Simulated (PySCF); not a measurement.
C3H9BN2S (SMILES C=CSCB(N)N)

Input

```
{"job": {"kind": "nmr", "xc": "PBE0", "basis": "pcSseg-1"}, "charge": 0, "multiplicity": 1}
C      3.014585     0.330823     0.759941
C      1.777848    -0.074069     0.517270
S      1.187781    -0.528528    -1.067786
C     -0.507067    -1.074753    -0.637405
B     -1.350767     0.032888     0.152993
N     -2.137336    -0.353828     1.248051
N     -1.289651     1.367905    -0.257340
H      3.327149     0.602812     1.753139
H      3.749305     0.402934    -0.022693
H      1.025993    -0.150440     1.287528
H     -0.405645    -2.017115    -0.097419
H     -0.960264    -1.299937    -1.603350
H     -2.719138     0.285136     1.759696
H     -2.231332    -1.303820     1.555845
H     -0.700663     1.671643    -1.011672
H     -1.788399     2.117293     0.186759
```

Run with:

```sh
OMP_NUM_THREADS=1 python probes_run.py task.json out
```

Geometry: GFN2-xTB.

Level of theory: PBE0/pcSseg-1, SCF density, gas phase, non-relativistic (PySCF 2.14.0).

Q: Predict the electron density and electron localisation function between the atoms.

A: B–N (1.40 Å): ρ at the midpoint is about 1.9 e/Å³; the ELF peaks at about 0.95 between the atoms (a polar covalent bond).
C–B (1.60 Å): ρ at the midpoint is about 1.3 e/Å³; the ELF peaks at about 1 between the atoms, as expected for localised, covalent bonding.
N–H (1.00 Å): ρ at the midpoint is about 2.9 e/Å³; the ELF climbs to about 1 towards the hydrogen, as it does in any bond to H: a covalent bond by its length.

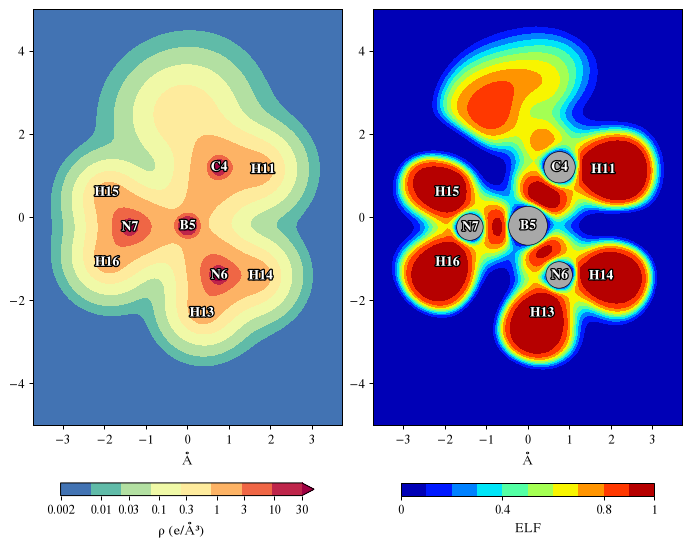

Computed electron density and electron localisation function on the plane of atoms H13, N6 and H14, in this order. Grey discs cover the atomic cores in the ELF map. 

Time and hardware: the PBE0/pcSseg-1 NMR shielding run behind this (16 atoms in its input) took 55 s of wall time on one thread of Arm Neoverse N1, with a peak memory of 0.76 GiB. The host was shared with other jobs, which can slow a run.
